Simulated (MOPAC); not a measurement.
## Run report: C₄H₁₀N₂Si₂, energy and gradient calculation

C₄H₁₀N₂Si₂, SMILES C#C[Si]1(C)CN[SiH2]N1, computed with PM6-D3H4, closed shell, dispersion D3H4 (MOPAC 23.2.5).

The geometry: force field.

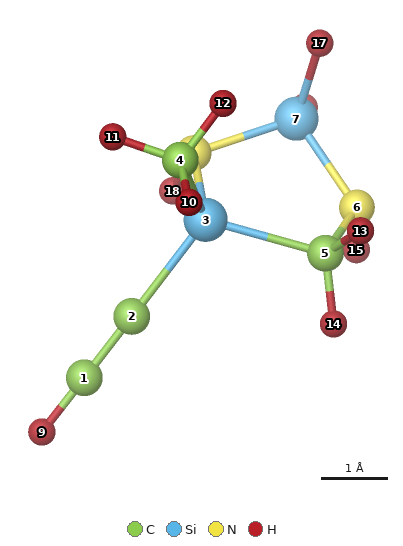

**Figure 1.** The input geometry (ball-and-stick view, seen at a tilt; atoms are numbered from 1 in the order of the input).

**Input (input.mop)**
```
PM6-D3H4 1SCF BONDS GRADIENTS DISP THREADS=1 AUX(PRECISION=6)
C4H10N2Si2 charge 0

C      3.110900 1    -0.684200 1    -1.193900 1
C      2.066700 1    -0.282600 1    -0.757800 1
Si     0.433100 1     0.337700 1    -0.061100 1
C      0.455800 1     2.162200 1     0.266800 1
C     -1.027900 1    -0.162200 1    -1.180100 1
N     -1.793000 1    -1.087100 1    -0.328700 1
Si    -1.526300 1    -0.923400 1     1.354400 1
N      0.135900 1    -0.556100 1     1.389900 1
H      4.040900 1    -1.038700 1    -1.576100 1
H      0.628600 1     2.723300 1    -0.656800 1
H      1.250100 1     2.427500 1     0.971500 1
H     -0.493800 1     2.504700 1     0.689800 1
H     -1.632500 1     0.713300 1    -1.439600 1
H     -0.696400 1    -0.654200 1    -2.099700 1
H     -1.541700 1    -2.043300 1    -0.570900 1
H     -1.750900 1    -2.224500 1     2.004400 1
H     -2.303700 1     0.219100 1     1.866600 1
H      0.644100 1    -1.431400 1     1.321300 1
```

Hardware: 1 thread of Arm Neoverse N1, 54 GiB of memory available, shared host.

Launched with:
```bash
mopac input.mop
```

**The program's output**
```
MOPAC v23.2.5
PM6-D3H4 CALCULATION RESULTS

 *  PM6-D3H4   - CORRECT DISPERSION AND HYDROGEN BOND TERMS USING THE D3H4 METHOD
 *  1SCF       - DO 1 SCF AND THEN STOP
 *  THREADS=1  - MULTI-THREADING NOT USED
 *  AUX        - OUTPUT AUXILIARY INFORMATION
 *  GRADIENTS  - ALL GRADIENTS TO BE PRINTED
 *  DISP       - PRINT DISPERSION AND HYDROGEN BOND ENERGIES
 *  BONDS      - FINAL BOND-ORDER MATRIX TO BE PRINTED
PM6-D3H4 1SCF BONDS GRADIENTS DISP THREADS=1 AUX(PRECISION=6)
 C4H10N2Si2 charge 0

   ATOM   CHEMICAL          X               Y               Z
  NUMBER   SYMBOL      (ANGSTROMS)     (ANGSTROMS)     (ANGSTROMS)

     1       C          3.11090000  *  -0.68420000  *  -1.19390000  *
     2       C          2.06670000  *  -0.28260000  *  -0.75780000  *
     3      Si          0.43310000  *   0.33770000  *  -0.06110000  *
     4       C          0.45580000  *   2.16220000  *   0.26680000  *
     5       C         -1.02790000  *  -0.16220000  *  -1.18010000  *
     6       N         -1.79300000  *  -1.08710000  *  -0.32870000  *
     7      Si         -1.52630000  *  -0.92340000  *   1.35440000  *
     8       N          0.13590000  *  -0.55610000  *   1.38990000  *
     9       H          4.04090000  *  -1.03870000  *  -1.57610000  *
    10       H          0.62860000  *   2.72330000  *  -0.65680000  *
    11       H          1.25010000  *   2.42750000  *   0.97150000  *
    12       H         -0.49380000  *   2.50470000  *   0.68980000  *
    13       H         -1.63250000  *   0.71330000  *  -1.43960000  *
    14       H         -0.69640000  *  -0.65420000  *  -2.09970000  *
    15       H         -1.54170000  *  -2.04330000  *  -0.57090000  *
    16       H         -1.75090000  *  -2.22450000  *   2.00440000  *
    17       H         -2.30370000  *   0.21910000  *   1.86660000  *
    18       H          0.64410000  *  -1.43140000  *   1.32130000  *

          CARTESIAN COORDINATES

    NO.       ATOM           X           Y           Z

     1         C          3.1109     -0.6842     -1.1939
     2         C          2.0667     -0.2826     -0.7578
     3        Si          0.4331      0.3377     -0.0611
     4         C          0.4558      2.1622      0.2668
     5         C         -1.0279     -0.1622     -1.1801
     6         N         -1.7930     -1.0871     -0.3287
     7        Si         -1.5263     -0.9234      1.3544
     8         N          0.1359     -0.5561      1.3899
     9         H          4.0409     -1.0387     -1.5761
    10         H          0.6286      2.7233     -0.6568
    11         H          1.2501      2.4275      0.9715
    12         H         -0.4938      2.5047      0.6898
    13         H         -1.6325      0.7133     -1.4396
    14         H         -0.6964     -0.6542     -2.0997
    15         H         -1.5417     -2.0433     -0.5709
    16         H         -1.7509     -2.2245      2.0044
    17         H         -2.3037      0.2191      1.8666
    18         H          0.6441     -1.4314      1.3213

           Empirical Formula: C4 H10 N2 Si2  =    18 atoms

      MOLECULAR POINT GROUP   :   C1

      RHF CALCULATION, NO. OF DOUBLY OCCUPIED LEVELS = 22

 -------------------------------------------------------------------------------
 PM6-D3H4 1SCF BONDS GRADIENTS DISP THREADS=1 AUX(PRECISION=6)
 C4H10N2Si2 charge 0

     1SCF WAS SPECIFIED, SO BFGS WAS NOT USED
     SCF FIELD WAS ACHIEVED

                              PM6-D3H4 CALCULATION

          FINAL HEAT OF FORMATION =         28.87797 KCAL/MOL =     120.82544 KJ/MOL

          TOTAL ENERGY            =     -26081.00904 KCAL/MOL = ELECTRONIC ENERGY + CORE-CORE REPULSION
          ENERGY OF ATOMS         =      26092.35529 KCAL/MOL
                              SUM =         11.34625 KCAL/MOL
          DISPERSION ENERGY       =         -2.44776 KCAL/MOL
          H - H CORRECTION ENERGY =          7.98305 KCAL/MOL
          MM CORRECTION FOR >N-   =         -0.00357 KCAL/MOL
                              SUM =         16.87797 KCAL/MOL = FINAL HEAT OF FORMATION

     *    WARNING - An energy term is incorrect or missing!

     *    FINAL HEAT OF FORMATION     =     28.87797 KCAL/MOL
     *    SUM OF CONTRIBUTIONS TO HoF =     16.87797 KCAL/MOL
     *                     DIFFERENCE =     12.00000 KCAL/MOL

          TOTAL ENERGY            =      -1130.97959 EV
          ELECTRONIC ENERGY       =      -5228.54901 EV
          CORE-CORE REPULSION     =       4097.56941 EV
          COSMO AREA              =        181.29 SQUARE ANGSTROMS
          COSMO VOLUME            =        188.21 CUBIC ANGSTROMS

          GRADIENT NORM           =        140.66717          =       33.15557 PER ATOM
          IONIZATION POTENTIAL    =          8.713084 EV
          HOMO LUMO ENERGIES (EV) =         -8.713  0.302
          NO. OF FILLED LEVELS    =         22
          MOLECULAR WEIGHT        =        142.3074         POINT GROUP:  C1

          MOLECULAR DIMENSIONS (Angstroms)

            Atom       Atom       Distance
            H    17    H     9     7.32722
            H    16    H    10     5.58267
            H    14    H    11     4.20632

          SCF CALCULATIONS        =          1

          WALL-CLOCK TIME         =      0.031 SECONDS
          COMPUTATION TIME        =      0.031 SECONDS

          LARGEST ATOMIC GRADIENTS

          Atom     Label                     Cartesian Gradients           Cartesian Coordinates       |Gradient|
                                           X          Y          Z        X          Y          Z

             3      Si                 -49.297    -26.451     25.933    0.43310    0.33770   -0.06110     61.664
             7      Si                  42.371    -13.432    -41.457   -1.52630   -0.92340    1.35440     60.782
             2       C                  48.414    -18.760    -17.781    2.06670   -0.28260   -0.75780     54.881
             6       N                  26.377     29.454     18.948   -1.79300   -1.08710   -0.32870     43.844
            18       H                 -28.220     17.335    -18.647    0.64410   -1.43140    1.32130     38.007
             1       C                 -32.766     12.185     13.148    3.11090   -0.68420   -1.19390     37.349
             8       N                 -25.688      3.288    -14.005    0.13590   -0.55610    1.38990     29.442
            15       H                  14.284     18.883     16.473   -1.54170   -2.04330   -0.57090     28.844
             5       C                 -19.489    -13.339      1.167   -1.02790   -0.16220   -1.18010     23.645
            13       H                  12.217    -14.484      4.177   -1.63250    0.71330   -1.43960     19.404

       FINAL  POINT  AND  DERIVATIVES

   PARAMETER     ATOM    TYPE            VALUE        GRADIENT
      1          1  C    CARTESIAN X     3.110900    -32.765993  KCAL/ANGSTROM
      2          1  C    CARTESIAN Y    -0.684200     12.185139  KCAL/ANGSTROM
      3          1  C    CARTESIAN Z    -1.193900     13.147888  KCAL/ANGSTROM
      4          2  C    CARTESIAN X     2.066700     48.413579  KCAL/ANGSTROM
      5          2  C    CARTESIAN Y    -0.282600    -18.759973  KCAL/ANGSTROM
      6          2  C    CARTESIAN Z    -0.757800    -17.780754  KCAL/ANGSTROM
      7          3 Si    CARTESIAN X     0.433100    -49.297384  KCAL/ANGSTROM
      8          3 Si    CARTESIAN Y     0.337700    -26.450747  KCAL/ANGSTROM
      9          3 Si    CARTESIAN Z    -0.061100     25.932966  KCAL/ANGSTROM
     10          4  C    CARTESIAN X     0.455800     -1.551954  KCAL/ANGSTROM
     11          4  C    CARTESIAN Y     2.162200      6.904510  KCAL/ANGSTROM
     12          4  C    CARTESIAN Z     0.266800      6.859516  KCAL/ANGSTROM
     13          5  C    CARTESIAN X    -1.027900    -19.488571  KCAL/ANGSTROM
     14          5  C    CARTESIAN Y    -0.162200    -13.338844  KCAL/ANGSTROM
     15          5  C    CARTESIAN Z    -1.180100      1.167079  KCAL/ANGSTROM
     16          6  N    CARTESIAN X    -1.793000     26.377041  KCAL/ANGSTROM
     17          6  N    CARTESIAN Y    -1.087100     29.453938  KCAL/ANGSTROM
     18          6  N    CARTESIAN Z    -0.328700     18.948499  KCAL/ANGSTROM
     19          7 Si    CARTESIAN X    -1.526300     42.371366  KCAL/ANGSTROM
     20          7 Si    CARTESIAN Y    -0.923400    -13.431844  KCAL/ANGSTROM
     21          7 Si    CARTESIAN Z     1.354400    -41.457040  KCAL/ANGSTROM
     22          8  N    CARTESIAN X     0.135900    -25.688042  KCAL/ANGSTROM
     23          8  N    CARTESIAN Y    -0.556100      3.288313  KCAL/ANGSTROM
     24          8  N    CARTESIAN Z     1.389900    -14.005430  KCAL/ANGSTROM
     25          9  H    CARTESIAN X     4.040900     16.429268  KCAL/ANGSTROM
     26          9  H    CARTESIAN Y    -1.038700     -6.374258  KCAL/ANGSTROM
     27          9  H    CARTESIAN Z    -1.576100     -6.502054  KCAL/ANGSTROM
     28         10  H    CARTESIAN X     0.628600     -3.356021  KCAL/ANGSTROM
     29         10  H    CARTESIAN Y     2.723300     -4.926703  KCAL/ANGSTROM
     30         10  H    CARTESIAN Z    -0.656800     17.648738  KCAL/ANGSTROM
     31         11  H    CARTESIAN X     1.250100    -13.736705  KCAL/ANGSTROM
     32         11  H    CARTESIAN Y     2.427500      1.207727  KCAL/ANGSTROM
     33         11  H    CARTESIAN Z     0.971500    -12.240344  KCAL/ANGSTROM
     34         12  H    CARTESIAN X    -0.493800     16.700174  KCAL/ANGSTROM
     35         12  H    CARTESIAN Y     2.504700     -0.378852  KCAL/ANGSTROM
     36         12  H    CARTESIAN Z     0.689800     -7.576476  KCAL/ANGSTROM
     37         13  H    CARTESIAN X    -1.632500     12.216917  KCAL/ANGSTROM
     38         13  H    CARTESIAN Y     0.713300    -14.484474  KCAL/ANGSTROM
     39         13  H    CARTESIAN Z    -1.439600      4.177040  KCAL/ANGSTROM
     40         14  H    CARTESIAN X    -0.696400     -5.170883  KCAL/ANGSTROM
     41         14  H    CARTESIAN Y    -0.654200      5.836623  KCAL/ANGSTROM
     42         14  H    CARTESIAN Z    -2.099700     16.429050  KCAL/ANGSTROM
     43         15  H    CARTESIAN X    -1.541700     14.284318  KCAL/ANGSTROM
     44         15  H    CARTESIAN Y    -2.043300     18.883224  KCAL/ANGSTROM
     45         15  H    CARTESIAN Z    -0.570900     16.472567  KCAL/ANGSTROM
     46         16  H    CARTESIAN X    -1.750900      2.650870  KCAL/ANGSTROM
     47         16  H    CARTESIAN Y    -2.224500     -3.925962  KCAL/ANGSTROM
     48         16  H    CARTESIAN Z     2.004400      0.061065  KCAL/ANGSTROM
     49         17  H    CARTESIAN X    -2.303700     -0.168183  KCAL/ANGSTROM
     50         17  H    CARTESIAN Y     0.219100      6.977632  KCAL/ANGSTROM
     51         17  H    CARTESIAN Z     1.866600     -2.635122  KCAL/ANGSTROM
     52         18  H    CARTESIAN X     0.644100    -28.219795  KCAL/ANGSTROM
     53         18  H    CARTESIAN Y    -1.431400     17.334550  KCAL/ANGSTROM
     54         18  H    CARTESIAN Z     1.321300    -18.647190  KCAL/ANGSTROM

   ATOM   CHEMICAL          X               Y               Z
  NUMBER   SYMBOL      (ANGSTROMS)     (ANGSTROMS)     (ANGSTROMS)

     1       C          3.11090000  *  -0.68420000  *  -1.19390000  *
     2       C          2.06670000  *  -0.28260000  *  -0.75780000  *
     3      Si          0.43310000  *   0.33770000  *  -0.06110000  *
     4       C          0.45580000  *   2.16220000  *   0.26680000  *
     5       C         -1.02790000  *  -0.16220000  *  -1.18010000  *
     6       N         -1.79300000  *  -1.08710000  *  -0.32870000  *
     7      Si         -1.52630000  *  -0.92340000  *   1.35440000  *
     8       N          0.13590000  *  -0.55610000  *   1.38990000  *
     9       H          4.04090000  *  -1.03870000  *  -1.57610000  *
    10       H          0.62860000  *   2.72330000  *  -0.65680000  *
    11       H          1.25010000  *   2.42750000  *   0.97150000  *
    12       H         -0.49380000  *   2.50470000  *   0.68980000  *
    13       H         -1.63250000  *   0.71330000  *  -1.43960000  *
    14       H         -0.69640000  *  -0.65420000  *  -2.09970000  *
    15       H         -1.54170000  *  -2.04330000  *  -0.57090000  *
    16       H         -1.75090000  *  -2.22450000  *   2.00440000  *
    17       H         -2.30370000  *   0.21910000  *   1.86660000  *
    18       H          0.64410000  *  -1.43140000  *   1.32130000  *

                             CARTESIAN COORDINATES

   1    C        3.110900000    -0.684200000    -1.193900000
   2    C        2.066700000    -0.282600000    -0.757800000
   3   Si        0.433100000     0.337700000    -0.061100000
   4    C        0.455800000     2.162200000     0.266800000
   5    C       -1.027900000    -0.162200000    -1.180100000
   6    N       -1.793000000    -1.087100000    -0.328700000
   7   Si       -1.526300000    -0.923400000     1.354400000
   8    N        0.135900000    -0.556100000     1.389900000
   9    H        4.040900000    -1.038700000    -1.576100000
  10    H        0.628600000     2.723300000    -0.656800000
  11    H        1.250100000     2.427500000     0.971500000
  12    H       -0.493800000     2.504700000     0.689800000
  13    H       -1.632500000     0.713300000    -1.439600000
  14    H       -0.696400000    -0.654200000    -2.099700000
  15    H       -1.541700000    -2.043300000    -0.570900000
  16    H       -1.750900000    -2.224500000     2.004400000
  17    H       -2.303700000     0.219100000     1.866600000
  18    H        0.644100000    -1.431400000     1.321300000

           Empirical Formula: C4 H10 N2 Si2  =    18 atoms

      MOLECULAR POINT GROUP   :   C1

                  EIGENVALUES
 -32.02849 -29.54448 -26.09389 -24.91595 -22.87435 -18.80564 -17.90093 -16.26526
 -15.96336 -14.92746 -14.09960 -13.60300 -13.47927 -12.45895 -12.05176 -11.76053
 -11.35231 -11.17113 -10.88553 -10.66292 -10.20382  -8.71308   0.30204   0.46410
   0.70775   0.83696   1.17333   1.45538   1.55266   1.70343   1.95436   2.13865
   2.62536   2.72400   2.74413   3.09544   3.82434   3.98060   4.26799   4.86316
   4.98484   5.31201   5.40647   5.69276   5.88456   6.08052   6.15029   6.45383
   6.52661   6.67367   7.19859   7.38586

              NET ATOMIC CHARGES AND DIPOLE CONTRIBUTIONS

  ATOM NO.   TYPE          CHARGE      No. of ELECS.   s-Pop       p-Pop       d-Pop
    1          C          -0.223657        4.2237     1.16998     3.05368
    2          C          -0.196860        4.1969     1.20954     2.98732
    3         Si           0.620547        3.3795     1.06293     1.42858     0.88793
    4          C          -0.668388        4.6684     1.07073     3.59766
    5          C          -0.350884        4.3509     1.08294     3.26794
    6          N          -0.476624        5.4766     1.55064     3.92598
    7         Si           0.300063        3.6999     1.09558     1.51108     1.09328
    8          N          -0.545969        5.5460     1.54839     3.99758
    9          H           0.188834        0.8112     0.81117
   10          H           0.178792        0.8212     0.82121
   11          H           0.188916        0.8111     0.81108
   12          H           0.188559        0.8114     0.81144
   13          H           0.172548        0.8275     0.82745
   14          H           0.153978        0.8460     0.84602
   15          H           0.226853        0.7731     0.77315
   16          H          -0.016149        1.0161     1.01615
   17          H          -0.003226        1.0032     1.00323
   18          H           0.262667        0.7373     0.73733
 DIPOLE           X         Y         Z       TOTAL
 POINT-CHG.     0.141     0.069    -0.364     0.396
 HYBRID         1.393    -0.607    -1.126     1.891
 SUM            1.534    -0.538    -1.490     2.205

          ATOMIC ORBITAL ELECTRON POPULATIONS

     Atom    s        px        py        pz      x^2-y^2     xz        z^2       yz        xy
    1  C   1.16998   1.03662   1.00771   1.00936
    2  C   1.20954   1.04332   0.97091   0.97309
    3 Si   1.06293   0.49763   0.50100   0.42995   0.22397   0.21336   0.16756   0.17350   0.10955
    4  C   1.07073   1.17501   1.25451   1.16815
    5  C   1.08294   1.12688   1.06414   1.07693
    6  N   1.55064   1.52058   1.11921   1.28619
    7 Si   1.09558   0.42787   0.66149   0.42172   0.22285   0.21328   0.26251   0.20654   0.18809
    8  N   1.54839   1.31486   1.24212   1.44060
    9  H   0.81117
   10  H   0.82121
   11  H   0.81108
   12  H   0.81144
   13  H   0.82745
   14  H   0.84602
   15  H   0.77315
   16  H   1.01615
   17  H   1.00323
   18  H   0.73733

          BONDING CONTRIBUTION OF EACH M.O.

  1.6285  1.5298  1.8907  2.0778  1.9076  1.8350  1.8999  1.9213  1.9223  1.8970
  1.8793  1.9583  1.9649  1.7968  1.8688  1.9738  1.9859  2.0180  1.9023  2.0048
  1.4331  1.3687 -0.7281 -0.6684 -0.4140 -0.6963 -0.4466 -0.7028 -0.2951 -1.1123
 -0.7393 -0.6453 -1.6292 -1.2997 -1.2335 -1.7532 -1.4911 -1.5491 -1.5881 -1.7718
 -1.5638 -1.7280 -1.7088 -1.8774 -1.9528 -1.9024 -1.9019 -1.8355 -1.7689 -1.8492
 -1.8556 -1.9566

            (VALENCIES)   BOND ORDERS

     1  C     (3.955)     2  C 2.916     9  H 0.949     3 Si 0.073

     2  C     (3.893)     1  C 2.916     3 Si 0.924     4  C 0.014     5  C 0.014     8  N 0.011

     3 Si     (4.451)     8  N 1.132     4  C 1.015     5  C 0.943     2  C 0.924     7 Si 0.131     1  C 0.073
                         18  H 0.039     6  N 0.037    10  H 0.033    12  H 0.030    11  H 0.030    13  H 0.021
                         14  H 0.019

     4  C     (3.868)     3 Si 1.015    10  H 0.929    11  H 0.929    12  H 0.928     5  C 0.021     8  N 0.015
                          2  C 0.014

     5  C     (3.880)    14  H 0.946     3 Si 0.943     6  N 0.938    13  H 0.935     7 Si 0.048     4  C 0.021
                          8  N 0.021     2  C 0.014

     6  N     (3.136)     7 Si 1.220     5  C 0.938    15  H 0.891     3 Si 0.037     8  N 0.026

     7 Si     (4.575)     6  N 1.220     8  N 1.143    17  H 0.961    16  H 0.960     3 Si 0.131     5  C 0.048
                         15  H 0.043    18  H 0.042

     8  N     (3.219)     7 Si 1.143     3 Si 1.132    18  H 0.842     6  N 0.026     5  C 0.021     4  C 0.015
                          2  C 0.011

     9  H     (0.964)     1  C 0.949

    10  H     (0.968)     4  C 0.929     3 Si 0.033

    11  H     (0.964)     4  C 0.929     3 Si 0.030

    12  H     (0.964)     4  C 0.928     3 Si 0.030

    13  H     (0.970)     5  C 0.935     3 Si 0.021

    14  H     (0.976)     5  C 0.946     3 Si 0.019

    15  H     (0.949)     6  N 0.891     7 Si 0.043

    16  H     (1.000)     7 Si 0.960    17  H 0.010

    17  H     (1.000)     7 Si 0.961    16  H 0.010

    18  H     (0.931)     8  N 0.842     7 Si 0.042     3 Si 0.039

 *                    *
 * JOB ENDED NORMALLY *
 *                    *

 TOTAL JOB TIME:             0.04 SECONDS

 == MOPAC DONE ==
```

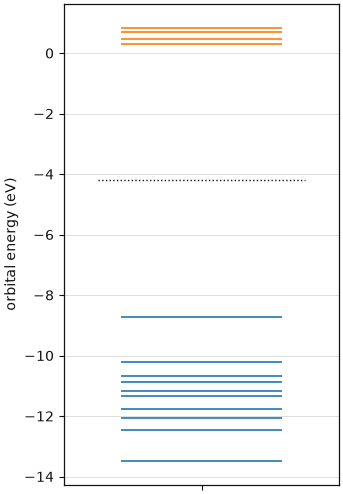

**Figure 2.** Orbital energies near the frontier; the dotted line parts filled from empty levels, and levels within 0.02 eV of each other stand side by side. Highest filled −8.71 eV, lowest empty 0.30 eV, 9.01 eV apart.

**Summary**

- outcome: converged
- total energy: −41.562733 hartree
- dispersion energy: −0.003901 hartree
- heat of formation: 28.88 kcal/mol
- basis functions: 52
- largest force: 2.674 eV/Å
- HOMO: −8.71 eV
- LUMO: 0.30 eV
- dipole moment: 2.20 D
- peak memory: 0.074 GiB

MOPAC's energies along a path are heats of formation.
